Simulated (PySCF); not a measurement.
**Single-point calculation of C10H10Gd (charge +1)**

The run: single-point calculation of C10H10Gd, charge +1, multiplicity 8. Method and program: UKS PBE0, Gd def2-SVP with ECP28, C def2-SVP, H def2-SVP; non-relativistic Hamiltonian with a scalar-relativistic core potential; density fitting (PySCF 2.14.0).

The run did not end well. It belongs to a series of runs on one base structure; here: basis and core treatment small-core/SVP.

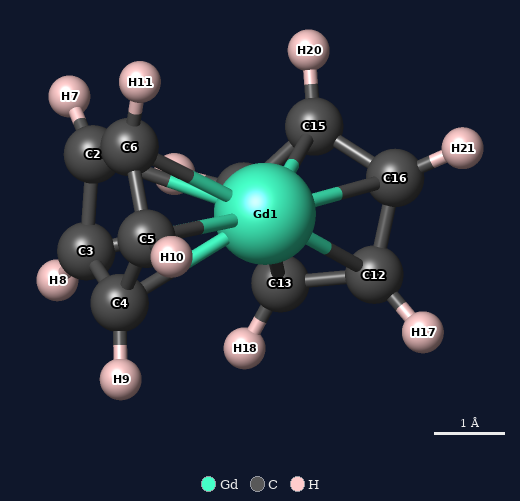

Figure 1. The input geometry (ball-and-stick view, seen at a tilt; atoms are numbered from 1 in the order of the input). Sticks mark near contacts. Bond lengths as drawn: C–C 1.42 to 1.43 Å, C–Gd 2.61 to 2.65 Å and C–H 1.09 Å.

### Input file
```python
mol = gto.M(atom='''
Gd     0.58559    -0.48714     0.00011
C     -0.07441     1.26405     1.82111
C     -1.20041     0.40142     1.68700
C     -0.83444    -0.87777     2.18609
C      0.51610    -0.80848     2.63449
C      0.98168     0.51667     2.41418
H     -0.05010     2.32834     1.57577
H     -2.18608     0.68661     1.31404
H     -1.49310    -1.74699     2.26268
H      1.07383    -1.61287     3.12102
H      1.96454     0.90637     2.69353
C     -0.17854    -1.06172    -2.46769
C     -1.22638    -0.30137    -1.87445
C     -0.74441     1.02275    -1.66817
C      0.60238     1.07467    -2.11852
C      0.95301    -0.21473    -2.61415
H     -0.24820    -2.10232    -2.79649
H     -2.24294    -0.65056    -1.67749
H     -1.32236     1.86197    -1.27607
H      1.23705     1.96459    -2.13558
H      1.90298    -0.48682    -3.08140''',
    basis={'Gd': 'def2-SVP', 'C': 'def2-SVP', 'H': 'def2-SVP'},
    ecp={'Gd': 'def2-SVP'},
    charge=1, spin=7)
mf = dft.UKS(mol, xc='PBE0')
mf.grids.atom_grid = (75, 302)  # f atoms: at least (60, 302), unpruned
mf = mf.density_fit()  # Gd def2-universal-JKFIT, C def2-universal-JKFIT, H def2-universal-JKFIT
mf.conv_tol = 1e-08; mf.max_cycle = 55
mf.kernel(dm0)
```

The script is an equivalent of the set-up of the self-consistent field. The run itself was carried out by a driver, which started from the orbitals of the step before it where there was one and computed the further properties.

Run on 4 threads of Arm Neoverse V2, 24 GiB of memory available, shared host.

Run as:
```bash
OMP_NUM_THREADS=4 python <driver script>
```

### Log
```
init E= -1159.17054329267
cycle= 1 E= -1120.40287193809  delta_E= 38.8  |g|=   13  |ddm|= 6.11
cycle= 2 E= -790.607014435469  delta_E=  330  |g|= 17.4  |ddm|= 69.7
cycle= 3 E= -857.19120580499  delta_E= -66.6  |g|= 38.8  |ddm|= 63.5
cycle= 4 E= -842.828039383347  delta_E= 14.4  |g|= 39.8  |ddm|= 3.76
cycle= 5 E= -856.05348962803  delta_E= -13.2  |g|= 38.9  |ddm|= 3.34
cycle= 6 E= -865.782694539289  delta_E= -9.73  |g|= 38.1  |ddm|= 3.94
cycle= 7 E= -865.332235554536  delta_E= 0.45  |g|= 38.1  |ddm|= 0.472
cycle= 8 E= -869.18282544829  delta_E= -3.85  |g|= 37.8  |ddm|= 1.29
cycle= 9 E= -869.759876284602  delta_E= -0.577  |g|= 37.8  |ddm|= 0.835
cycle= 10 E= -869.577740460418  delta_E= 0.182  |g|= 37.8  |ddm|= 0.157
cycle= 11 E= -870.905524926398  delta_E= -1.33  |g|= 37.7  |ddm|= 0.72
cycle= 12 E= -250.882696437772  delta_E=  620  |g|= 44.3  |ddm|= 58.3
cycle= 13 E= -355.588335437448  delta_E= -105  |g|= 13.1  |ddm|=  267
cycle= 14 E= 21.5039484613749  delta_E=  377  |g|= 50.1  |ddm|=  287
cycle= 15 E= 19.9208695367606  delta_E= -1.58  |g|= 49.7  |ddm|= 1.58
cycle= 16 E= -17.3715082612575  delta_E= -37.3  |g|= 48.9  |ddm|= 3.91
cycle= 17 E= -17.1373326102525  delta_E= 0.234  |g|=   49  |ddm|= 0.91
cycle= 18 E= -16.7090748587111  delta_E= 0.428  |g|= 49.1  |ddm|= 1.01
cycle= 19 E= -16.2725290564535  delta_E= 0.437  |g|= 49.2  |ddm|=  1.6
cycle= 20 E= -53.8707386677747  delta_E= -37.6  |g|= 48.3  |ddm|=  9.2
cycle= 21 E= -53.6750745405438  delta_E= 0.196  |g|= 48.4  |ddm|= 0.224
...
cycle= 35 E= -79.8579277455374  delta_E= -110  |g|= 47.8  |ddm|=  315
cycle= 36 E= -78.9691855706078  delta_E= 0.889  |g|= 47.9  |ddm|= 0.702
cycle= 37 E= -78.2987701254601  delta_E= 0.67  |g|= 47.9  |ddm|= 0.544
cycle= 38 E= -78.1993916817614  delta_E= 0.0994  |g|= 47.9  |ddm|= 0.164
cycle= 39 E= -70.2935545681185  delta_E= 7.91  |g|= 48.5  |ddm|= 5.98
cycle= 40 E= -70.9715665918034  delta_E= -0.678  |g|= 48.3  |ddm|= 0.937
cycle= 41 E= -74.082200061122  delta_E= -3.11  |g|=   48  |ddm|= 2.19
cycle= 42 E= -73.8260198444987  delta_E= 0.256  |g|= 48.1  |ddm|= 0.509
cycle= 43 E= -73.8310530261374  delta_E= -0.00503  |g|= 48.1  |ddm|= 0.159
cycle= 44 E= -73.7756839474082  delta_E= 0.0554  |g|= 48.1  |ddm|= 0.234
cycle= 45 E= 30.3497773691442  delta_E=  104  |g|= 16.5  |ddm|=  315
cycle= 46 E= -76.5792907077166  delta_E= -107  |g|= 47.9  |ddm|=  315
cycle= 47 E= -76.7439694977716  delta_E= -0.165  |g|= 47.9  |ddm|= 0.473
cycle= 48 E= -77.4195509439937  delta_E= -0.676  |g|= 47.8  |ddm|= 0.622
cycle= 49 E= -77.0442579541591  delta_E= 0.375  |g|= 47.9  |ddm|= 0.381
cycle= 50 E= -79.6795534517951  delta_E= -2.64  |g|= 47.7  |ddm|= 2.35
cycle= 51 E= -76.8246723447128  delta_E= 2.85  |g|=   48  |ddm|= 2.48
cycle= 52 E= -77.7512784540609  delta_E= -0.927  |g|= 47.9  |ddm|= 1.14
cycle= 53 E= -76.404222419827  delta_E= 1.35  |g|=   48  |ddm|= 1.07
cycle= 54 E= -74.5917014130277  delta_E= 1.81  |g|= 48.1  |ddm|= 1.31
cycle= 55 E= -78.2935837460795  delta_E= -3.7  |g|= 47.8  |ddm|= 3.03
```

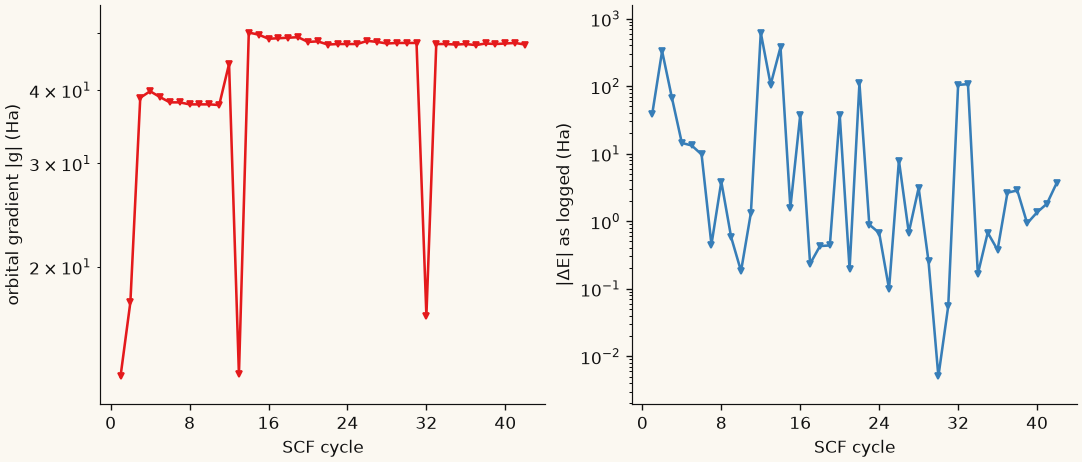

Figure 2. Convergence of the self-consistent field: orbital gradient |g| and size of the energy change against the SCF cycle. All cycles printed in the log are drawn one after another.

```
SCF not converged.
```

### What the run reported

- outcome: not converged
- wall time: 12 min (CPU time 50 min)
- peak memory: 6.1 GiB

### Diagnosis

The run did not converge. Its last values are not results. The SCF reached its limit of 55 cycles.
